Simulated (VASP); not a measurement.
**Al3GaSb4: band-structure run (part 1 of 2)**

System: Al3GaSb4 (8 atoms in the cell).
Method: Kohn-Sham DFT of a periodic cell, PBEsol, VASP PAW PBE potentials, recommended, no spin polarisation (VASP 6.6.1).

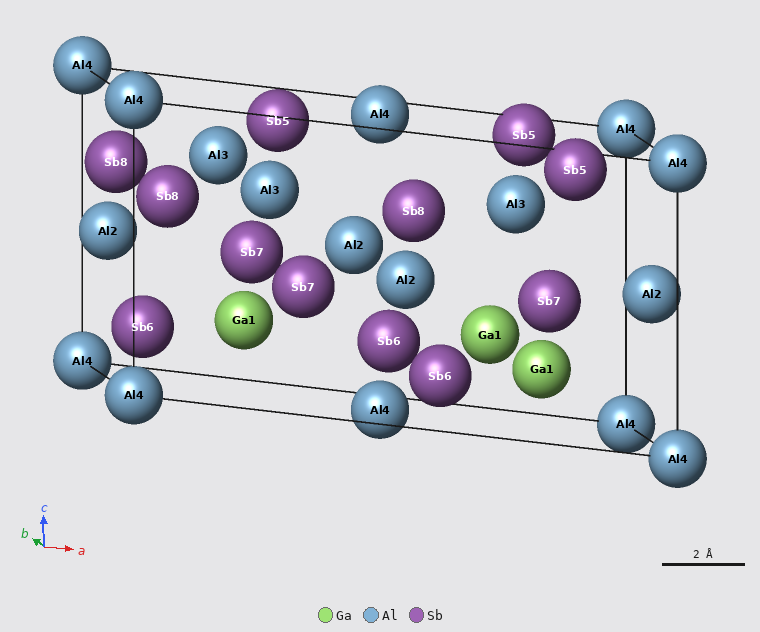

Fig. 1: The structure (spheres-only view of the cell 2 times as large as that of the calculation, set on its symmetry axes, seen slightly off an axis; atoms are numbered from 1 in the order of the input).

INCAR
```
SYSTEM = Al3GaSb4
PREC = Accurate ; ENCUT = 200
EDIFF = 1E-6 ; ISMEAR = 0
SIGMA = 0.02 ; LREAL = .False.
LASPH = .True. ; NELM = 80
ALGO = Fast ; ISIF = 2
LWAVE = .False. ; LCHARG = .False.
GGA = PS ; KPAR = 2
```

KPOINTS
```
regular mesh
0
Gamma
  8 8 5
  0 0 0
```

KPOINTS_OPT
```
path GYFLI,I1ZF1,YX1,XGN,MG
20
line-mode
reciprocal
 0.0000000000  0.0000000000  0.0000000000  G
 0.0000000000 -0.5000000000  1.0000000000  Y

 0.0000000000 -0.5000000000  1.0000000000  Y
 0.0000000000  0.2031250032  1.2812500004  F

 0.0000000000  0.2031250032  1.2812500004  F
 0.0000000000 -0.5000000000  0.5000000000  L

 0.0000000000 -0.5000000000  0.5000000000  L
 0.4687499998 -0.7343749999  0.5000000000  I

 0.5312500002 -0.2656250001 -0.5000000000  I1
 0.0000000000  0.0000000000 -0.5000000000  Z

 0.0000000000  0.0000000000 -0.5000000000  Z
 0.0000000000 -1.2031250032 -0.2812500004  F1

 0.0000000000 -0.5000000000  1.0000000000  Y
 0.3124999984 -0.6562499992  1.0000000000  X1

 0.6875000016 -0.3437500008  0.0000000000  X
 0.0000000000  0.0000000000  0.0000000000  G

 0.0000000000  0.0000000000  0.0000000000  G
 0.5000000000 -0.5000000000  0.5000000000  N

 0.5000000000 -0.5000000000  0.0000000000  M
 0.0000000000  0.0000000000  0.0000000000  G
```

POSCAR
```
Al3GaSb4                                
1.0
   -0.0000000001     -3.0140644892     -3.0140644891
    3.0127654113      6.0273166769     -3.0132521973
    6.0267781467     -3.0139386481      3.0139386481
  Ga              Al              Sb            
     1     3     4
Direct
     0.7499168839766309    0.4998337679532499    0.2501024321265004
     0.4998653104375560    0.9997306208751235    0.4992786830141123
     0.2500534856143009    0.5001069712285915    0.7499463649871089
     0.0001965372387345    0.0003930744774868    0.0006983879575960
     0.8122515948093293    0.6245031896186316    0.9394249509809097
     0.5636759950108113    0.1273519900217040    0.1878109540665026
     0.3118842820989286    0.6237685641978081    0.4352874252581594
     0.0621559108137085    0.1243118216274045    0.6874508016091109
```

Command:
```bash
cat potpaw_PBE.64/Ga_d/POTCAR potpaw_PBE.64/Al/POTCAR potpaw_PBE.64/Sb/POTCAR > POTCAR
mpirun -np 2 vasp_std > vasp.out
```

OSZICAR
```
N       E                     dE             d eps       ncg     rms          rms(c)
DAV:   1     0.123832869471E+03    0.12383E+03   -0.97732E+03  5116   0.680E+02
DAV:   2    -0.256030778196E+02   -0.14944E+03   -0.14642E+03  5924   0.181E+02
DAV:   3    -0.345633578022E+02   -0.89603E+01   -0.89240E+01  5812   0.481E+01
DAV:   4    -0.347155592449E+02   -0.15220E+00   -0.15199E+00  6642   0.687E+00
DAV:   5    -0.347187203928E+02   -0.31611E-02   -0.31601E-02  6302   0.866E-01    0.823E+00
RMM:   6    -0.342514370476E+02    0.46728E+00   -0.62520E-01  5920   0.478E+00    0.491E+00
RMM:   7    -0.341143478586E+02    0.13709E+00   -0.69261E-01  5783   0.419E+00    0.673E-01
RMM:   8    -0.341127524647E+02    0.15954E-02   -0.90895E-02  6846   0.199E+00    0.436E-01
RMM:   9    -0.341128199514E+02   -0.67487E-04   -0.17853E-02  5905   0.650E-01    0.116E-01
RMM:  10    -0.341125474495E+02    0.27250E-03   -0.31475E-03  6573   0.329E-01    0.163E-01
RMM:  11    -0.341126186918E+02   -0.71242E-04   -0.57621E-04  6895   0.137E-01    0.910E-02
RMM:  12    -0.341125929101E+02    0.25782E-04   -0.25934E-04  6357   0.953E-02    0.241E-02
RMM:  13    -0.341125973879E+02   -0.44779E-05   -0.37134E-05  7379   0.371E-02    0.152E-02
RMM:  14    -0.341125964595E+02    0.92838E-06   -0.77147E-06  5560   0.161E-02
   1 F= -.34112596E+02 E0= -.34112596E+02  d E =-.298627E-12
       N       E                     dE             ncg
DAV:   1     0.752944792677E+04   -0.22313E+05     5180
DAV:   2    -0.629979034319E+04   -0.13829E+05     5970
DAV:   3    -0.723034187744E+04   -0.93055E+03     5956
DAV:   4    -0.724811966636E+04   -0.17778E+02     6296
DAV:   5    -0.724853763674E+04   -0.41797E+00     6454
DAV:   6    -0.724855511237E+04   -0.17476E-01     6888
DAV:   7    -0.724855518893E+04   -0.76557E-04     6118
DAV:   8    -0.724855518995E+04   -0.10223E-05     4480
DAV:   9    -0.724855519016E+04   -0.21142E-06     3952
       N       E                     dE             ncg
DAV:   1     0.718484921574E+04   -0.29496E+05     5084
DAV:   2    -0.673013318889E+04   -0.13915E+05     5928
DAV:   3    -0.759775537928E+04   -0.86762E+03     5924
DAV:   4    -0.761423136544E+04   -0.16476E+02     6544
DAV:   5    -0.761457081911E+04   -0.33945E+00     6336
DAV:   6    -0.761458541481E+04   -0.14596E-01     7084
DAV:   7    -0.761458546861E+04   -0.53793E-04     5902
DAV:   8    -0.761458546940E+04   -0.79780E-06     4530
       N       E                     dE             ncg
DAV:   1     0.335160174102E+05   -0.17052E+04      784
DAV:   2     0.314343182247E+05   -0.20817E+04      890
DAV:   3     0.312982795779E+05   -0.13604E+03      910
DAV:   4     0.312960013152E+05   -0.22783E+01     1024
DAV:   5     0.312959492523E+05   -0.52063E-01     1044
DAV:   6     0.312959468532E+05   -0.23991E-02     1094
DAV:   7     0.312959468450E+05   -0.82267E-05      892
DAV:   8     0.312959468448E+05   -0.16417E-06      724
```

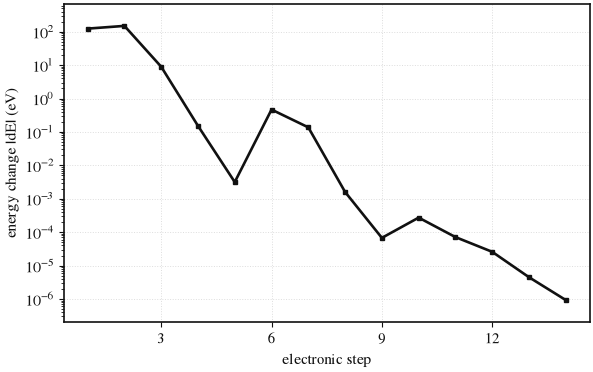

Fig. 2: Convergence of the self-consistent field: energy change |dE| against the electronic step. It takes 14 electronic steps. The density is held fixed in the first few steps, and dE rises again when its update begins.

Parts of OUTCAR
```
SYSTEM = Al3GaSb4
   PREC = Accurate
   ENCUT = 200
   EDIFF = 1E-6
   ISMEAR = 0
   LREAL = .False.
   LASPH = .True.
   NELM = 80
   ISIF = 2
   GGA = PS

 ion  position               nearest neighbor table
   1  0.750  0.500  0.250-   6 2.59   5 2.60   7 2.60   7 2.60
   2  0.500  1.000  0.499-   8 2.61   8 2.61   6 2.61   7 2.62
   3  0.250  0.500  0.750-   8 2.62   5 2.62   5 2.62   7 2.62
   4  0.000  0.000  0.001-   8 2.61   6 2.61   6 2.61   5 2.62
   5  0.812  0.625  0.939-   1 2.60   4 2.62   3 2.62   3 2.62
   6  0.564  0.127  0.188-   1 2.59   2 2.61   4 2.61   4 2.61
   7  0.312  0.624  0.435-   1 2.60   1 2.60   2 2.62   3 2.62
   8  0.062  0.124  0.687-   4 2.61   2 2.61   2 2.61   3 2.62

  LATTYP: Found a base centered monoclinic cell.
 ALAT       =    14.1340296034
 B/A-ratio  =     0.3015793088
 C/A-ratio  =     0.5222653827
 COS(beta)  =    -0.1742577898

  Lattice vectors:

 A1 = (   3.0127654112,   3.0132521877,  -6.0273166864)
 A2 = (   3.0127654113,   6.0273166769,  -3.0132521973)
 A3 = (   6.0267781467,  -3.0139386481,   3.0139386481)

Analysis of symmetry for initial positions (statically):
=====================================================================
 Subroutine PRICEL returns:
 Original cell was already a primitive cell.

 Routine SETGRP: Setting up the symmetry group for a
 base centered monoclinic supercell.

 Subroutine GETGRP returns: Found  2 space group operations
 (whereof  2 operations were pure point group operations)
 out of a pool of  4 trial point group operations.

The static configuration has the point symmetry C_1h.

Analysis of symmetry for dynamics (positions and initial velocities):
=====================================================================
 Subroutine PRICEL returns:
 Original cell was already a primitive cell.

 Routine SETGRP: Setting up the symmetry group for a
 base centered monoclinic supercell.

 Subroutine GETGRP returns: Found  2 space group operations
 (whereof  2 operations were pure point group operations)
 out of a pool of  4 trial point group operations.

The dynamic configuration has the point symmetry C_1h.

 Subroutine INISYM returns: Found  2 space group operations
 (whereof  2 operations are pure point group operations),
 and found     1 'primitive' translations

----------------------------------------------------------------------------------------

                                     Primitive cell

  volume of cell :     218.9600

  direct lattice vectors                    reciprocal lattice vectors
    -0.000000000 -3.014064489 -3.014064489     0.041487972 -0.124408546 -0.207369359
     3.012765411  6.027316677 -3.013252197     0.082975944  0.082960813 -0.082960813
     6.026778147 -3.013938648  3.013938648     0.124446749 -0.041471822  0.041471822

  length of vectors
     4.262530878  7.381394892  7.381714379     0.245358491  0.143701080  0.137574770

  position of ions in fractional coordinates (direct lattice)
     0.749916884  0.499833768  0.250102432
     0.499865310  0.999730621  0.499278683
     0.250053486  0.500106971  0.749946365
     0.000196537  0.000393074  0.000698388
     0.812251595  0.624503190  0.939424951
     0.563675995  0.127351990  0.187810954
     0.311884282  0.623768564  0.435287425
     0.062155911  0.124311822  0.687450802

  ion indices of the primitive-cell ions
   primitive index   ion index
                 1           1
                 2           2
                 3           3
                 4           4
                 5           5
                 6           6
                 7           7
                 8           8

----------------------------------------------------------------------------------------

 KPOINTS: regular mesh

Automatic generation of k-mesh.
 Grid dimensions read from file:
 generate k-points for:    8    8    5

 Generating k-lattice:

  Cartesian coordinates                     Fractional coordinates (reciprocal lattice)
     0.005185996 -0.015551068 -0.025921170     0.125000000  0.000000000  0.000000000
     0.010371993  0.010370102 -0.010370102    -0.000000000  0.125000000  0.000000000
     0.024889350 -0.008294364  0.008294364     0.000000000 -0.000000000  0.200000000

  Length of vectors
     0.030669811  0.017962635  0.027514954

  Shift w.r.t. Gamma in fractional coordinates (k-lattice)
     0.000000000  0.000000000  0.000000000

 Subroutine IBZKPT returns following result:
 ===========================================

 Found     93 irreducible k-points:

 Following reciprocal coordinates:
            Coordinates               Weight
  0.000000  0.000000  0.000000      1.000000
  0.125000  0.000000  0.000000      4.000000
  0.250000  0.000000  0.000000      4.000000
  0.375000  0.000000  0.000000      4.000000
  0.500000  0.000000  0.000000      2.000000
  0.000000  0.125000 -0.000000      2.000000
  0.125000  0.125000  0.000000      4.000000
  0.250000  0.125000  0.000000      4.000000
  0.375000  0.125000  0.000000      4.000000
  0.500000  0.125000  0.000000      4.000000
 -0.375000  0.125000  0.000000      4.000000
 -0.250000  0.125000  0.000000      2.000000
  0.000000  0.250000 -0.000000      2.000000
  0.125000  0.250000  0.000000      4.000000
  0.250000  0.250000  0.000000      4.000000
  0.375000  0.250000 -0.000000      4.000000
  0.500000  0.250000  0.000000      2.000000
 -0.000000  0.375000 -0.000000      2.000000
  0.125000  0.375000 -0.000000      4.000000
  0.250000  0.375000  0.000000      2.000000
  0.000000  0.500000 -0.000000      1.000000
  0.000000 -0.000000  0.200000      2.000000
  0.125000 -0.000000  0.200000      4.000000
  0.250000 -0.000000  0.200000      4.000000
 [... further k-points ...]
```

Time and hardware: the PBEsol band structure behind this (8 atoms in its input) took 2.2 min of wall time on 2 MPI ranks of Intel Xeon Platinum 8488C (Sapphire Rapids). The host was shared with other jobs.
